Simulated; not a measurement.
# C2H4O2: relaxing the atoms, batch in weak fields and harmonic vibrations

Aim: for C2H4O2, 3 runs in a chain (relaxing the atoms, batch in weak fields and harmonic vibrations).

Method: DFT PBE, Gaussian basis def2-tzvp.

**1. The system as given**

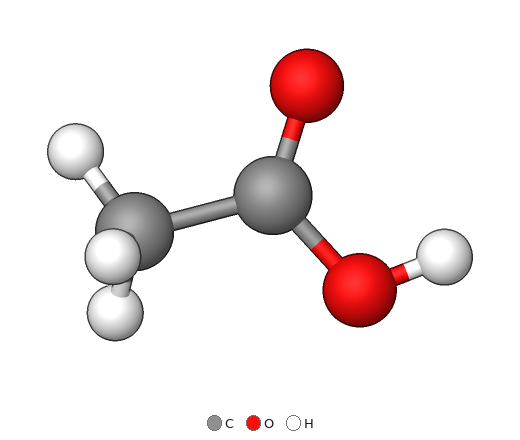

The starting structure, seen face on (carbon grey, oxygen red, hydrogen white).

Structure file:

```xyz
8

C     0.0000    0.0000    0.0000
O     0.0000    1.2100    0.0000
O     1.1700   -0.6800    0.0000
C    -1.2800   -0.8000    0.0000
H     1.9200   -0.0800    0.0000
H    -2.1055   -0.1657   -0.3231
H    -1.1818   -1.6437   -0.6831
H    -1.4784   -1.1691    1.0062
```

**2. Relaxing the atoms: C2H4O2**

input.yaml reads:

```yaml
relax:
  f_tol: 0.001
  max_steps: 200
crystal:
  periodic: [false, false, false]
  atoms:
    - { symbol: C, position_ang: [0.0, 0.0, 0.0] }
    - { symbol: O, position_ang: [0.0, 1.21, 0.0] }
    - { symbol: O, position_ang: [1.17, -0.68, 0.0] }
    - { symbol: C, position_ang: [-1.28, -0.8, 0.0] }
    - { symbol: H, position_ang: [1.92, -0.08, 0.0] }
    - { symbol: H, position_ang: [-2.10548, -0.16574, -0.32309] }
    - { symbol: H, position_ang: [-1.18178, -1.64367, -0.68314] }
    - { symbol: H, position_ang: [-1.47837, -1.16911, 1.00623] }
basis:
  gaussian: { orbitals: def2-tzvp }
hamiltonian:
  xc: pbe
```

Started as:

```
$ dft run input.yaml --threads 6 --pin off --max-ram 10240MiB --backend cpu --events-out ev --progress --plain --runs-dir out
```

The log of the run (excerpt; [...] marks lines left out):

```text
Warning: RAYON_NUM_THREADS=6 ignored (pool sized by the plan → 6); use --threads N
[...]
Functional definition: PBE
[...]
838 factors; their error is unknown
[...]
mean field -6229.33823816 eV, -228.9239578552 hartree, gradient 5.6e-6 eV, S^2 0.000000; 0 other end points of the search recorded, 0 dependent functions left out
[...]
reference -6229.33826993 eV, -228.9239590228 hartree; 16, 16 occupied and 132, 132 virtual orbitals, 838 factors
relax step   1: F+E_penalty+E_count = -6229.33823816 eV  Δ(F+E_penalty+E_count) = +0.000e0 eV  max|allowed force component| = 1.939e0 eV/Å  Δτ_max = 0.0000 Å  (29 SCF iters, accepted)
[...]
relax step   6: F+E_penalty+E_count = -6229.44068042 eV  Δ(F+E_penalty+E_count) = -9.009e-5 eV  max|allowed force component| = 1.867e-2 eV/Å  Δτ_max = 0.0138 Å  (32 SCF iters, accepted)
[...]
relax step  11: F+E_penalty+E_count = -6229.44161896 eV  Δ(F+E_penalty+E_count) = -2.479e-4 eV  max|allowed force component| = 3.492e-3 eV/Å  Δτ_max = 0.0172 Å  (32 SCF iters, accepted)
[...]
relax step  16: F+E_penalty+E_count = -6229.44173736 eV  Δ(F+E_penalty+E_count) = +3.356e-5 eV  max|allowed force component| = 4.327e-2 eV/Å  Δτ_max = 0.0087 Å  (33 SCF iters, rejected (line search))
[...]
relax step  20: F+E_penalty+E_count = -6229.44179307 eV  Δ(F+E_penalty+E_count) = -1.021e-6 eV  max|allowed force component| = 2.076e-3 eV/Å  Δτ_max = 0.0027 Å  (34 SCF iters, accepted)
[...]
relax step  21: F+E_penalty+E_count = -6229.44179337 eV  Δ(F+E_penalty+E_count) = -2.956e-7 eV  max|allowed force component| = 7.877e-4 eV/Å  Δτ_max = 0.0006 Å  (34 SCF iters, accepted)
838 factors; their error is unknown
[...]
mean field -6229.44179337 eV, -228.9277634391 hartree, gradient 1.6e-5 eV, S^2 0.000000; 1 other end points of the search recorded, 0 dependent functions left out
[...]
reference -6229.44182497 eV, -228.9277646004 hartree; 16, 16 occupied and 132, 132 virtual orbitals, 838 factors
Total energy: -6229.44182497 eV, -228.9277646004 hartree
Atom 0 at    -0.011503     0.047631    -0.044208 Å, force     0.000330     0.000188     0.000147 eV/Å
Atom 1 at     0.042069     1.247474    -0.216784 Å, force     0.000033    -0.000270    -0.000047 eV/Å
Atom 2 at     1.105265    -0.717489     0.142758 Å, force    -0.000540    -0.000761    -0.000090 eV/Å
Atom 3 at    -1.261035    -0.789743    -0.004707 Å, force    -0.000055     0.000259     0.000084 eV/Å
Atom 4 at     1.860798    -0.094630     0.101764 Å, force     0.000138     0.000788    -0.000025 eV/Å
Atom 5 at    -2.135620    -0.150837    -0.157502 Å, force     0.000385    -0.000334     0.000046 eV/Å
Atom 6 at    -1.219239    -1.564107    -0.783528 Å, force    -0.000148     0.000102     0.000281 eV/Å
Atom 7 at    -1.336366    -1.306819     0.962208 Å, force    -0.000143     0.000028    -0.000397 eV/Å
Dipole moment:     0.002581    -0.343232     0.050585 e Å
```

Run time: 24 s. Hardware: 6 threads of Arm Neoverse N1, shared host; peak memory 0.24 GiB.

The steps of the relaxation:

```csv
step,energy from step 1 (eV),largest force component (eV/Å)
1,0.0000,1.9387
2,-0.0841,0.8120
3,-0.0971,0.3550
4,-0.0999,0.2035
5,-0.1024,0.0249
6,-0.1024,0.0187
7,-0.1026,0.0207
8,-0.1029,0.0447
9,-0.1030,0.1044
10,-0.1031,0.0778
11,-0.1034,0.0035
12,-0.1022,0.1912
13,-0.1034,0.0014
14,-0.1034,0.0920
15,-0.1035,0.0141
16,-0.1035,0.0433
17,-0.1035,0.0094
18,-0.1036,0.0041
19,-0.1036,0.0039
20,-0.1036,0.0021
21,-0.1036,0.0008
```

Step 1 is the start. Steps 12, 16 were tried and not accepted.

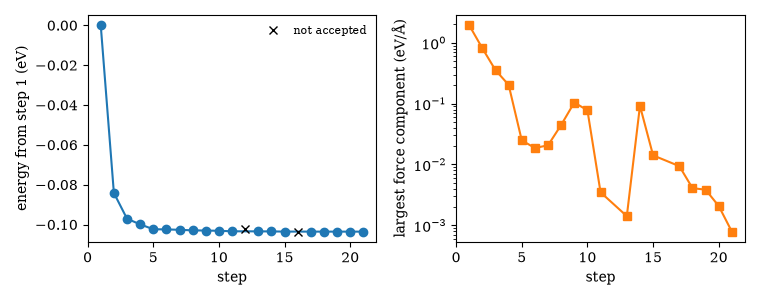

Energy and largest force along the relaxation.

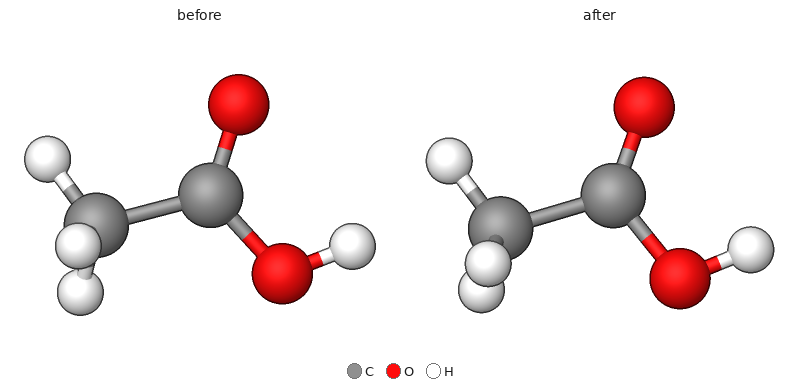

Before and after, at one scale.

Before: Bond lengths: C1–O2 1.210 Å, C1–O3 1.353 Å, C1–C4 1.509 Å, O3–H5 0.960 Å, C4–H6 1.090 Å, C4–H7 1.090 Å, C4–H8 1.090 Å. Angles: O2–C1–O3 120.2°, O2–C1–C4 122.0°, O3–C1–C4 117.8°, C1–O3–H5 111.2°, C1–C4–H6 109.5°, C1–C4–H7 109.5°, C1–C4–H8 109.5°, H6–C4–H7 109.4°, H6–C4–H8 109.4°, H7–C4–H8 109.4°.

After: Bond lengths: C1–O2 1.213 Å, C1–O3 1.367 Å, C1–C4 1.505 Å, O3–H5 0.980 Å, C4–H6 1.094 Å, C4–H7 1.099 Å, C4–H8 1.099 Å. Angles: O2–C1–O3 122.5°, O2–C1–C4 126.2°, O3–C1–C4 111.3°, C1–O3–H5 105.6°, C1–C4–H6 109.6°, C1–C4–H7 110.0°, C1–C4–H8 110.0°, H6–C4–H7 110.1°, H6–C4–H8 110.1°, H7–C4–H8 107.1°.

**3. Batch in weak fields**

It takes final geometries of earlier steps.

input.yaml reads:

```yaml
hamiltonian:
  xc: pbe
batch:
  members: [f0p.yaml, f0m.yaml, f1p.yaml, f1m.yaml, f2p.yaml, f2m.yaml]
output:
  forces: true
scf:
  lower_state_search: "off"
# f0m.yaml, one of 6 members:
crystal:
  periodic: [false, false, false]
  atoms:
    - { symbol: C, position_ang: [-0.01150267, 0.04763051, -0.0442083] }
    - { symbol: O, position_ang: [0.04206885, 1.24747423, -0.21678389] }
    - { symbol: O, position_ang: [1.10526457, -0.71748912, 0.14275757] }
    - { symbol: C, position_ang: [-1.26103451, -0.78974273, -0.00470749] }
    - { symbol: H, position_ang: [1.8607979, -0.09462996, 0.10176432] }
    - { symbol: H, position_ang: [-2.13561952, -0.15083744, -0.15750229] }
    - { symbol: H, position_ang: [-1.21923862, -1.56410666, -0.78352815] }
    - { symbol: H, position_ang: [-1.33636601, -1.30681883, 0.96220823] }
basis:
  gaussian:
    orbitals: def2-tzvp
    point_charges:
      - { charge: 2.500062, position_ang: [59.630546, -0.416065, 0.0] }
      - { charge: -2.500062, position_ang: [-60.369454, -0.416065, 0.0] }
```

The log of the run (excerpt; [...] marks lines left out):

```text
Warning: RAYON_NUM_THREADS=6 ignored (pool sized by the plan → 6); use --threads N
[...]
[... 1 set-up line as earlier in the session ...]
[...]
Member 3: Total energy: -6229.44878634 eV, -228.9280204261 hartree
Member 3: Atom 0 at    -0.011503     0.047631    -0.044208 Å, force     0.003153    -0.030524     0.004247 eV/Å
Member 3: Atom 1 at     0.042069     1.247474    -0.216784 Å, force     0.002817     0.022141    -0.002195 eV/Å
Member 3: Atom 2 at     1.105265    -0.717489     0.142758 Å, force    -0.010033     0.010882    -0.001410 eV/Å
Member 3: Atom 3 at    -1.261035    -0.789743    -0.004707 Å, force     0.003037     0.003065    -0.000290 eV/Å
Member 3: Atom 4 at     1.860798    -0.094630     0.101764 Å, force     0.001088    -0.002846    -0.000368 eV/Å
Member 3: Atom 5 at    -2.135620    -0.150837    -0.157502 Å, force    -0.000178    -0.000726    -0.000180 eV/Å
[...]
Member 1: Atom 0 at    -0.011503     0.047631    -0.044208 Å, force    -0.028589     0.004103    -0.002188 eV/Å
Member 1: Atom 1 at     0.042069     1.247474    -0.216784 Å, force     0.012298    -0.002435     0.000683 eV/Å
Member 1: Atom 2 at     1.105265    -0.717489     0.142758 Å, force     0.019770    -0.007431     0.001862 eV/Å
Member 1: Atom 3 at    -1.261035    -0.789743    -0.004707 Å, force     0.003655     0.004590    -0.000256 eV/Å
Member 1: Atom 4 at     1.860798    -0.094630     0.101764 Å, force    -0.005399     0.002546    -0.000228 eV/Å
Member 1: Atom 5 at    -2.135620    -0.150837    -0.157502 Å, force     0.000562    -0.001751     0.000414 eV/Å
Member 1: Atom 6 at    -1.219239    -1.564107    -0.783528 Å, force    -0.001153     0.000179     0.000366 eV/Å
Member 1: Atom 7 at    -1.336366    -1.306819     0.962208 Å, force    -0.001169     0.000204    -0.000652 eV/Å
Member 1: Dipole moment:    -0.005080    -0.343488     0.050447 e Å
Member 1: Checks for a lower state left out: stability, starts, cluster_reference, orbital_swaps, neighbouring_geometries, increment
```

It took 4 s on 6 threads of Arm Neoverse N1, shared host; peak memory 0.5 GiB.

**4. Harmonic vibrations**

It takes the final geometry of step 3.

Changes to input.yaml since step 3:

```diff
@@ -1,10 +1 @@
-hamiltonian:
-  xc: pbe
-batch:
-  members: [f0p.yaml, f0m.yaml, f1p.yaml, f1m.yaml, f2p.yaml, f2m.yaml]
-output:
-  forces: true
-scf:
-  lower_state_search: "off"
-# f0m.yaml, one of 6 members:
 crystal:
@@ -21,6 +12,5 @@
 basis:
-  gaussian:
-    orbitals: def2-tzvp
-    point_charges:
-      - { charge: 2.500062, position_ang: [59.630546, -0.416065, 0.0] }
-      - { charge: -2.500062, position_ang: [-60.369454, -0.416065, 0.0] }
+  gaussian: { orbitals: def2-tzvp }
+hamiltonian:
+  xc: pbe
+phonons: {}
```

Started as:

```
$ dft run input.yaml --threads 6 --pin off --max-ram 10240MiB --backend cpu --events-out ev --progress --plain --runs-dir out
```

The log of the run (excerpt; [...] marks lines left out):

```text
Warning: RAYON_NUM_THREADS=6 ignored (pool sized by the plan → 6); use --threads N
[...]
[... 1 set-up line as earlier in the session ...]
[...]
838 factors; their error is unknown
[...]
mean field -6229.44179577 eV, -228.9277635272 hartree, gradient 4.0e-6 eV, S^2 0.000000; 0 other end points of the search recorded, 0 dependent functions left out
[...]
reference -6229.44182752 eV, -228.9277646941 hartree; 16, 16 occupied and 132, 132 virtual orbitals, 838 factors
[...]
838 factors; their error is unknown
mean field -6229.44163176 eV, -228.9277574999 hartree, gradient 2.1e-6 eV, S^2 0.000000; 0 other end points of the search recorded, 0 dependent functions left out
[...]
reference -6229.44166353 eV, -228.9277586673 hartree; 16, 16 occupied and 132, 132 virtual orbitals, 838 factors
[...]
838 factors; their error is unknown
[...]
mean field -6229.44163731 eV, -228.9277577040 hartree, gradient 2.1e-6 eV, S^2 0.000000; 0 other end points of the search recorded, 0 dependent functions left out
[...]
reference -6229.44166907 eV, -228.9277588711 hartree; 16, 16 occupied and 132, 132 virtual orbitals, 838 factors
[...]
838 factors; their error is unknown
mean field -6229.44163627 eV, -228.9277576657 hartree, gradient 2.1e-6 eV, S^2 0.000000; 0 other end points of the search recorded, 0 dependent functions left out
[...]
reference -6229.44166802 eV, -228.9277588325 hartree; 16, 16 occupied and 132, 132 virtual orbitals, 838 factors
[...]
838 factors; their error is unknown
mean field -6229.44164190 eV, -228.9277578726 hartree, gradient 2.1e-6 eV, S^2 0.000000; 0 other end points of the search recorded, 0 dependent functions left out
[...]
reference -6229.44167365 eV, -228.9277590395 hartree; 16, 16 occupied and 132, 132 virtual orbitals, 838 factors
[...]
838 factors; their error is unknown
mean field -6229.44164199 eV, -228.9277578761 hartree, gradient 2.1e-6 eV, S^2 0.000000; 0 other end points of the search recorded, 0 dependent functions left out
[...]
```

**5. The log goes on: pbe-vib**

Output, continued (excerpt; [...] marks lines left out):

```text
reference -6229.44167375 eV, -228.9277590431 hartree; 16, 16 occupied and 132, 132 virtual orbitals, 838 factors
[...]
838 factors; their error is unknown
[...]
mean field -6229.44170124 eV, -228.9277600535 hartree, gradient 2.1e-6 eV, S^2 0.000000; 0 other end points of the search recorded, 0 dependent functions left out
[...]
reference -6229.44173301 eV, -228.9277612207 hartree; 16, 16 occupied and 132, 132 virtual orbitals, 838 factors
[...]
838 factors; their error is unknown
mean field -6229.44170001 eV, -228.9277600081 hartree, gradient 2.1e-6 eV, S^2 0.000000; 0 other end points of the search recorded, 0 dependent functions left out
[...]
reference -6229.44173176 eV, -228.9277611748 hartree; 16, 16 occupied and 132, 132 virtual orbitals, 838 factors
[...]
838 factors; their error is unknown
[...]
Atom 0 at    -0.011503     0.047631    -0.044208 Å, force     0.000425     0.000161     0.000088 eV/Å
Atom 1 at     0.042069     1.247474    -0.216784 Å, force     0.000075    -0.000239    -0.000033 eV/Å
Atom 2 at     1.105265    -0.717489     0.142758 Å, force    -0.000603    -0.000687    -0.000046 eV/Å
Atom 3 at    -1.261035    -0.789743    -0.004707 Å, force    -0.000104     0.000198     0.000073 eV/Å
Atom 4 at     1.860798    -0.094630     0.101764 Å, force     0.000131     0.000780    -0.000030 eV/Å
Atom 5 at    -2.135620    -0.150837    -0.157502 Å, force     0.000367    -0.000323     0.000065 eV/Å
Atom 6 at    -1.219239    -1.564107    -0.783528 Å, force    -0.000170     0.000098     0.000285 eV/Å
Atom 7 at    -1.336366    -1.306819     0.962208 Å, force    -0.000121     0.000012    -0.000402 eV/Å
Dipole moment:     0.002580    -0.343234     0.050585 e Å
Vibrations: 61.73 410.77 531.81 564.64 659.84 840.65 956.54 1024.37 1156.92 1292.79 1353.05 1418.20 1423.02 1764.63 2993.54 3057.22 3108.58 3609.91 cm⁻¹, zero-point energy 1.625942 eV
```

Wall time 36 s (6 threads of Arm Neoverse N1, shared host); peak memory 0.15 GiB.

Harmonic frequencies from the force constants, with rigid motions projected out (i: imaginary):

```tsv
mode	cm⁻¹	IR (km/mol)
1	62	0.4
2	411	4.6
3	532	21.7
4	565	34.7
5	660	86.5
6	841	4.4
7	957	67.9
8	1025	6.5
9	1157	195.8
10	1293	21.1
11	1353	59.1
12	1418	16.4
13	1423	10.2
14	1765	293.3
15	2994	1.3
16	3058	2.6
17	3109	3.5
18	3610	39.9
```

**6. Results**

```
step  energy above the lowest (eV)  charge  2S+1 typed  ⟨S²⟩  dipole (D)  time
   2                         0.000       0           1  0.00        1.67  24 s
   4                         0.000       0           1  0.00        1.67  36 s
```

| quantity | value |
| --- | --- |
| mean polarisability (step 3) | 4.87 Å³ |
| harmonic frequencies (step 4) | 62 to 3610 cm⁻¹ |
| zero-point energy (step 4) | 1.626 eV |

In words: In step 4 all modes are real: a minimum.
